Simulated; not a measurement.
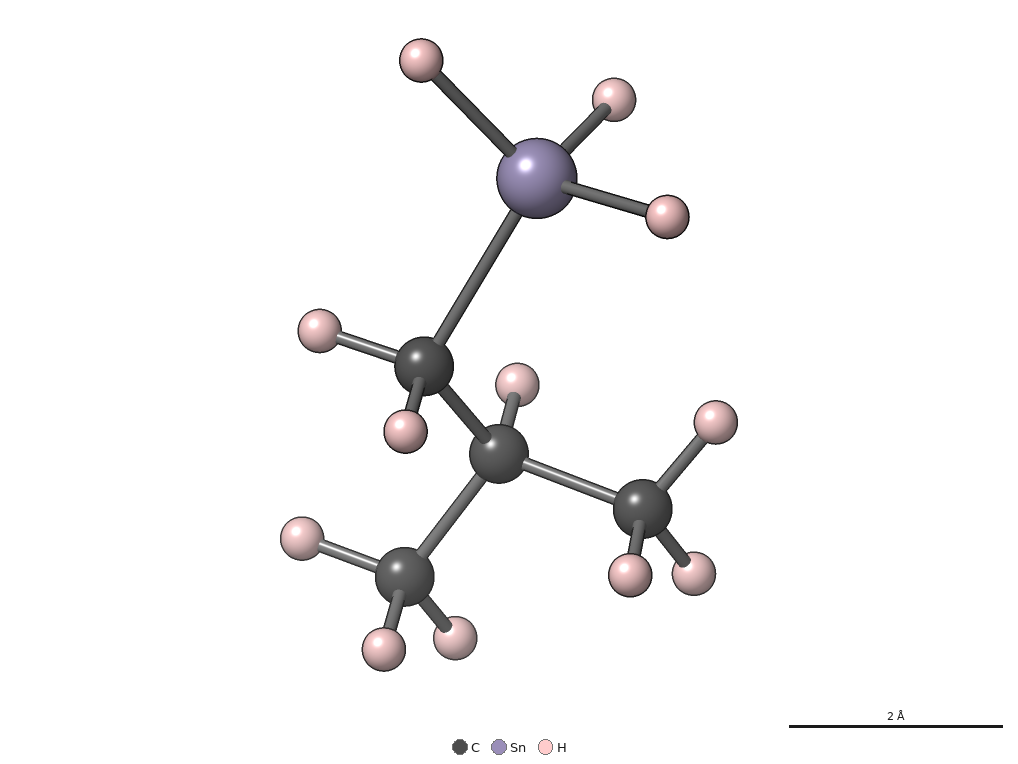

Starting geometry of the run.

The calculation was set up as follows.

```yaml
crystal:
  periodic: [false, false, false]
  atoms:
    - {symbol: C, position_ang: [0.344928, -0.331695, -1.487640]}
    - {symbol: C, position_ang: [-0.468723, -0.514344, -0.214815]}
    - {symbol: C, position_ang: [-0.686085, -1.995303, 0.071511]}
    - {symbol: C, position_ang: [0.186050, 0.169861, 0.981955]}
    - {symbol: Sn, position_ang: [0.413532, 2.301838, 0.794400]}
    - {symbol: H, position_ang: [1.353431, -0.738889, -1.362400]}
    - {symbol: H, position_ang: [-0.120303, -0.847750, -2.330931]}
    - {symbol: H, position_ang: [0.447192, 0.721917, -1.763246]}
    - {symbol: H, position_ang: [-1.453794, -0.056861, -0.375225]}
    - {symbol: H, position_ang: [0.271713, -2.500718, 0.231360]}
    - {symbol: H, position_ang: [-1.293640, -2.141690, 0.968011]}
    - {symbol: H, position_ang: [-1.190065, -2.491463, -0.762572]}
    - {symbol: H, position_ang: [-0.398598, -0.003359, 1.889874]}
    - {symbol: H, position_ang: [1.180509, -0.252406, 1.161777]}
    - {symbol: H, position_ang: [0.587741, 3.009775, 2.341773]}
    - {symbol: H, position_ang: [-0.976630, 2.953690, 0.037381]}
    - {symbol: H, position_ang: [1.783545, 2.717097, -0.141112]}
basis:
  gaussian: {orbitals: def2-SVP}
hamiltonian: {xc: {name: revPBE}, dispersion: d3bjatm}
md: {timestep: 1 fs, n_steps: 30, ensemble: nvt_nose_hoover, temperature: 500, initial_velocities: maxwell_boltzmann, seed: 497}
```

It was started with:

```sh
dft run in.yaml --threads 4 --pin off --events-out ev --progress --plain --max-ram 11315MiB
```

Result (its end):

```
mean field -10170.70655168 eV, -373.7665718219 hartree, gradient 1.8e-5 eV, S^2 0.000000; 1 other end points of the search recorded, 0 dependent functions left out
the calculation of the forces begins
reference -10170.70660956 eV, -373.7665739488 hartree; 29, 29 occupied and 113, 113 virtual orbitals, 1619 factors
md step    30: t =    30.00 fs  T =   234.4 K  F+E_penalty+E_count = -10171.63441023 eV  E_kin = 0.454443 eV  conserved = -10171.19914076 eV  (30 SCF iters, 3 dispersion substeps)
Total energy: -10171.63446811 eV, -373.8006721214 hartree
Atom 0 at     0.458885    -0.419884    -1.451763 Å, force    -1.638939    -3.460221    -1.313933 eV/Å
Atom 1 at    -0.437474    -0.622205    -0.228646 Å, force    -0.482299     0.938730     0.441026 eV/Å
Atom 2 at    -0.831922    -2.095541    -0.023330 Å, force    -1.432446     0.052238     1.308863 eV/Å
Atom 3 at     0.253030     0.052757     1.015134 Å, force     1.816056     0.390161    -2.263621 eV/Å
Atom 4 at     0.408887     2.348254     0.802277 Å, force    -0.816172    -0.162013     0.493011 eV/Å
Atom 5 at     1.480517    -0.830457    -1.341388 Å, force     0.057083     0.088045     0.126628 eV/Å
Atom 6 at    -0.053013    -1.005252    -2.347365 Å, force     0.987463     0.929308     1.243439 eV/Å
Atom 7 at     0.455619     0.583511    -1.734433 Å, force     0.386940     2.402127    -0.705685 eV/Å
Atom 8 at    -1.397540    -0.054001    -0.427465 Å, force     0.431990    -0.298109     0.104021 eV/Å
Atom 9 at     0.036544    -2.755089    -0.088472 Å, force     0.434616    -0.394956     0.266122 eV/Å
Atom 10 at    -1.386701    -2.219680     0.988125 Å, force     0.946892     0.005692    -1.010938 eV/Å
Atom 11 at    -1.590188    -2.482716    -0.754651 Å, force     0.401647     0.420203    -0.095243 eV/Å
Atom 12 at    -0.169807    -0.183867     1.962197 Å, force    -0.734849    -0.282225     1.365252 eV/Å
Atom 13 at     1.347456    -0.283682     0.990938 Å, force    -0.893959     0.248327     0.371716 eV/Å
Atom 14 at     1.171299     3.186912     2.206397 Å, force    -0.429458    -0.442719    -0.430469 eV/Å
Atom 15 at    -1.305443     2.948115     0.511585 Å, force     0.936322    -0.275976     0.232072 eV/Å
Atom 16 at     1.358774     2.925055    -0.526423 Å, force     0.029113    -0.158613    -0.132261 eV/Å
Dipole moment:     0.010598    -0.243741    -0.019643 e Å
```

Self-consistency was reached.

Time and hardware: the run behind this (17 atoms in its input) needed 41 s of wall time on 4 threads of Intel Xeon Platinum 8488C. The host was shared with other jobs. The program was a development build.
